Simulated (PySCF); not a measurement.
**NMR shielding calculation of C4H9FGe**

System: C4H9FGe.
Method: GIAO HCTH407/def2-SVPD NMR shielding, non-relativistic, gas phase (PySCF 2.14.0).

The geometry comes from this level: GFN2-xTB. It belongs to a series of runs on one base structure; here: HCTH407/def2-SVPD; guess atom. Figures and captions count atoms from 1; the log counts them from 0 in places.

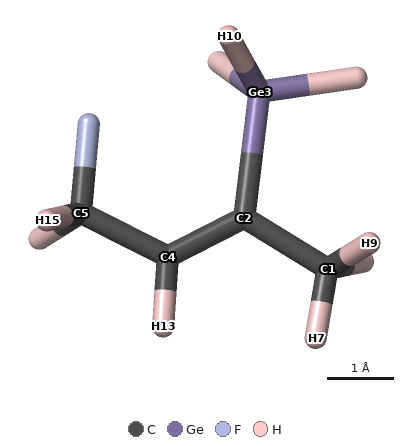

Fig. 1: The input geometry (stick view, seen at a tilt; atoms are numbered from 1 in the order of the input). Sticks mark near contacts. Bond lengths as drawn: C–C 1.33 to 1.50 Å, C–F 1.38 Å, C–Ge 1.97 Å, C–H 1.09 to 1.10 Å and Ge–H 1.49 to 1.50 Å.

**Input**
```
{"job": {"kind": "nmr", "xc": "HCTH407", "basis": "def2-SVPD", "pop": true, "scf": {"guess": "atom"}}, "charge": 0, "multiplicity": 1}
C     -1.819087     0.807599     0.147764
C     -0.442259     0.229333     0.042704
Ge    -0.381613    -1.647206    -0.552768
C      0.624084     0.958129     0.338905
C      2.040853     0.492844     0.279503
F      2.125194    -0.822345    -0.129054
H     -1.799777     1.844125     0.480196
H     -2.317559     0.754693    -0.820100
H     -2.411606     0.220730     0.849759
H      0.183819    -2.569565     0.472251
H     -1.813819    -2.050700    -0.773792
H      0.331678    -1.828876    -1.848222
H      0.534376     1.989858     0.662819
H      2.623906     1.083064    -0.437918
H      2.517397     0.546308     1.266040
```

The first line tells a small driver script what to run in PySCF; the rest is the geometry in Å.

Machine: 1 CPU thread, shared host.

Launched with:
```bash
OMP_NUM_THREADS=1 python <driver script> task.json out
```

**Output**
```
final grid: 117824 points
cycle   1  E = -2334.9450525110  dE =  1.320e+00  |g| = 1.144e+00  |ddm| = 6.407e+00
cycle   2  E = -2334.1958623260  dE =  7.492e-01  |g| = 1.940e+00  |ddm| = 5.293e+00
cycle   3  E = -2335.2933770838  dE = -1.098e+00  |g| = 2.934e-01  |ddm| = 4.531e+00
cycle   4  E = -2335.3025803209  dE = -9.203e-03  |g| = 2.343e-01  |ddm| = 9.252e-01
cycle   5  E = -2335.3160672498  dE = -1.349e-02  |g| = 7.375e-02  |ddm| = 5.007e-01
cycle   6  E = -2335.3175763206  dE = -1.509e-03  |g| = 1.674e-02  |ddm| = 1.547e-01
cycle   7  E = -2335.3176445254  dE = -6.820e-05  |g| = 2.648e-03  |ddm| = 3.379e-02
cycle   8  E = -2335.3176454005  dE = -8.751e-07  |g| = 2.054e-03  |ddm| = 7.851e-03
cycle   9  E = -2335.3176461327  dE = -7.322e-07  |g| = 2.748e-04  |ddm| = 2.962e-03
cycle  10  E = -2335.3176461481  dE = -1.540e-08  |g| = 1.225e-04  |ddm| = 6.789e-04
cycle  11  E = -2335.3176461516  dE = -3.502e-09  |g| = 3.170e-05  |ddm| = 2.600e-04
cycle  12  E = -2335.3176461519  dE = -2.838e-10  |g| = 4.801e-06  |ddm| = 8.620e-05
converged SCF energy = -2335.3176461519

GIAO shielding tensors (ppm)
atom      isotropic    diamagn.    paramagn.     s11        s22        s33       span
  0 C      162.827     263.598    -100.771    143.924    155.101    189.455     45.531
  1 C       62.677     279.124    -216.447    -25.513     36.834    176.710    202.223
  2 Ge    1655.528    2769.608   -1114.080   1547.517   1674.989   1744.077    196.560
  3 C       65.545     253.010    -187.466    -26.752     91.500    131.886    158.638
  4 C      105.946     239.395    -133.450     70.983     86.968    159.886     88.903
  5 F      407.686     472.967     -65.281    359.103    424.242    439.714     80.610
  6 H       29.783      28.021       1.762     26.099     28.442     34.809      8.710
  7 H       29.636      26.726       2.910     25.686     28.637     34.585      8.900
  8 H       29.635      26.790       2.846     25.685     28.634     34.588      8.903
  9 H       27.511      34.768      -7.257     20.777     23.621     38.135     17.358
 10 H       28.102      33.775      -5.673     21.435     23.919     38.952     17.517
 11 H       27.519      34.776      -7.257     20.775     23.631     38.149     17.374
 12 H       25.573      35.738     -10.166     24.094     24.779     27.845      3.750
 13 H       26.347      24.232       2.114     22.121     25.976     30.943      8.822
 14 H       26.349      24.256       2.093     22.114     25.983     30.951      8.838
```

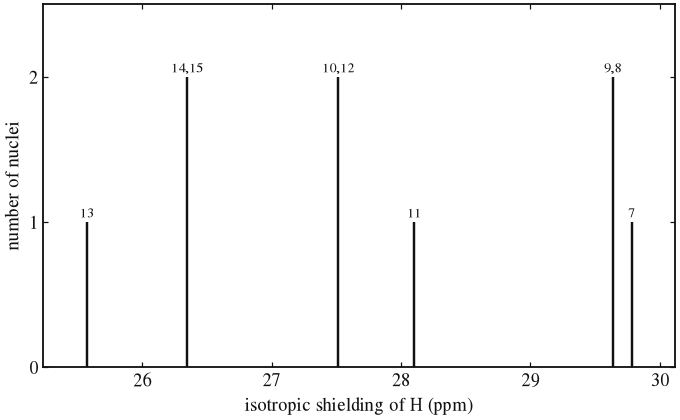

Fig. 2: Isotropic shieldings of the hydrogen nuclei in this fixed geometry, labelled by atom number; shielding grows to the right, so chemical shift grows to the left. The least shielded is H13 (25.6 ppm), the most shielded H7 (29.8 ppm).

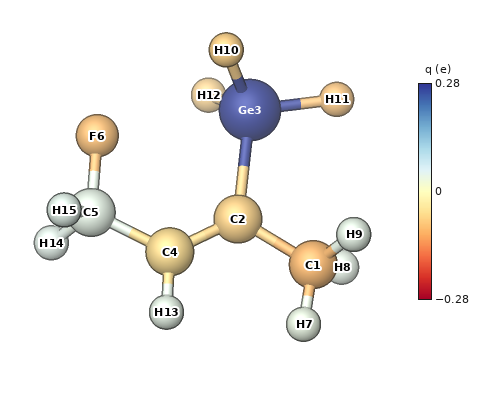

Fig. 3: Hirshfeld charges, as the colour of each atom (ball-and-stick view, seen at a tilt; atoms are numbered from 1 in the order of the input). By element: C −0.10 to +0.04, Ge +0.27, F −0.09 and H −0.09 to +0.05 e.

**Results in brief**

- outcome: converged
- total energy: −2335.317646 hartree
- HOMO: −6.37 eV
- LUMO: −1.14 eV
- dipole moment: 2.21 D
- isotropic shielding, C: 62.7 to 162.8 ppm
- isotropic shielding, Ge: 1655.5 ppm
- isotropic shielding, F: 407.7 ppm
- isotropic shielding, H: 25.6 to 29.8 ppm
- wall time: 43 s
- peak memory: 0.74 GiB

**Notes**

Settings chosen away from the usual ones: HCTH407/def2-SVPD; guess atom. Spin–orbit coupling is left out, which matters for the heavy atoms.

Hardware used: one thread of Arm Neoverse V1. The machine was shared with other jobs.
